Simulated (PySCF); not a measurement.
# C₃H₁₀B₄: what the fields show

```yaml
atoms:
  - { symbol: C, position_ang: [-0.9989, -0.4706, 0.2485] }
  - { symbol: B, position_ang: [-1.3167, 0.6177, 1.2363] }
  - { symbol: B, position_ang: [0.2755, 1.0181, -1.4350] }
  - { symbol: B, position_ang: [0.2818, 1.2912, 1.6153] }
  - { symbol: B, position_ang: [0.5070, -0.2019, 1.1261] }
  - { symbol: C, position_ang: [0.2062, -0.2661, -0.5419] }
  - { symbol: H, position_ang: [-1.4720, -1.4445, 0.2068] }
  - { symbol: H, position_ang: [-2.2350, 0.6779, 1.9593] }
  - { symbol: H, position_ang: [0.9316, 1.9545, -1.1834] }
  - { symbol: H, position_ang: [0.7117, 2.1367, 2.2979] }
  - { symbol: H, position_ang: [0.9517, -1.1613, 1.6399] }
  - { symbol: C, position_ang: [0.7173, -1.5022, -1.2763] }
  - { symbol: H, position_ang: [0.5966, -2.3956, -0.6669] }
  - { symbol: H, position_ang: [1.7742, -1.3921, -1.5155] }
  - { symbol: H, position_ang: [0.1768, -1.6436, -2.2133] }
  - { symbol: H, position_ang: [-0.7716, 1.7632, 0.9399] }
  - { symbol: H, position_ang: [-0.3361, 1.0186, -2.4377] }
```

Geometry: GFN2-xTB.

The calculation used PBE0/pcSseg-1, SCF density, gas phase, non-relativistic in PySCF.

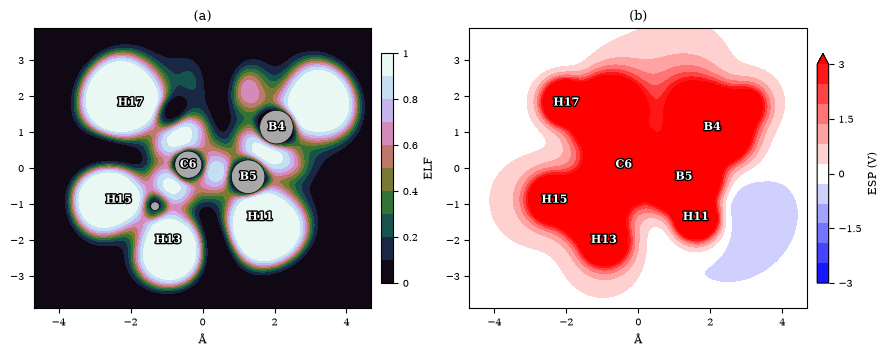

Figure 1. (a) ELF; (b) molecular electrostatic potential on the plane of atoms B4, B5 and C6. Grey discs cover the atomic cores in the ELF map.

Question: What do the fields say about this system?

Answer:
- The plane passes through B, C and H nuclei.
- B–B (1.59 Å): the ELF peaks at about 0.95 between the atoms: a covalent bond.
- C–B (1.70 Å): the ELF peaks at about 0.85 between the atoms, as expected for a shared electron pair.
- In this plane, outside the dense part of the molecule, the potential is most negative (−0.6 V) near H11.

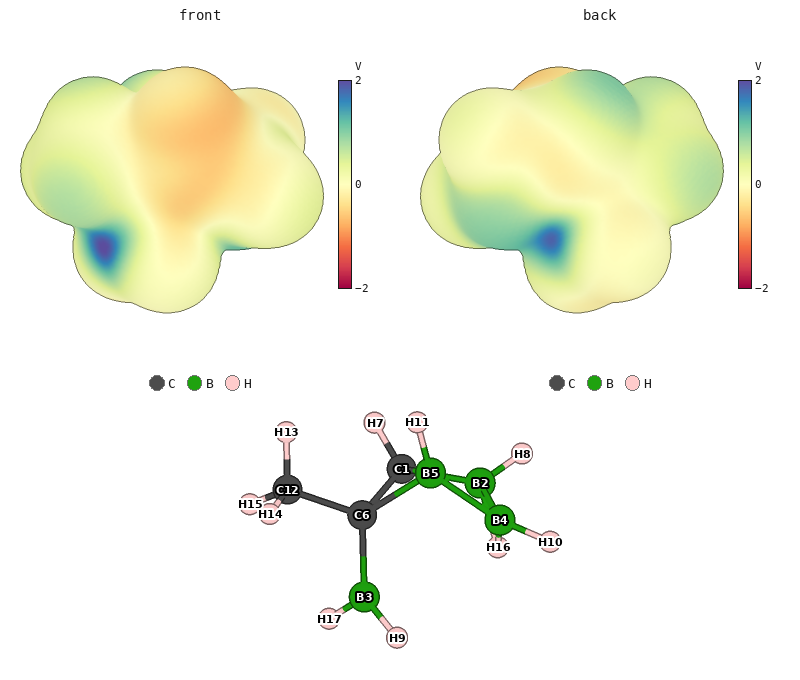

Figure 2. The molecular electrostatic potential painted on the density surface at 0.002 e/bohr³, seen from the front and from behind; the colour scale runs from red (negative) to blue (positive). The bare structure is drawn below in the same view.

Question: Describe the electrostatic potential map.

Answer: The most negative region (about −0.7 V) lies over H11, the most positive (about +1.8 V) over B3.

The PBE0/pcSseg-1 NMR shielding run behind this (17 atoms in its input) took 22 s (wall time) on one thread of Arm Neoverse V2, with a peak memory of 0.79 GiB. The host was shared with other jobs, which can slow a run.
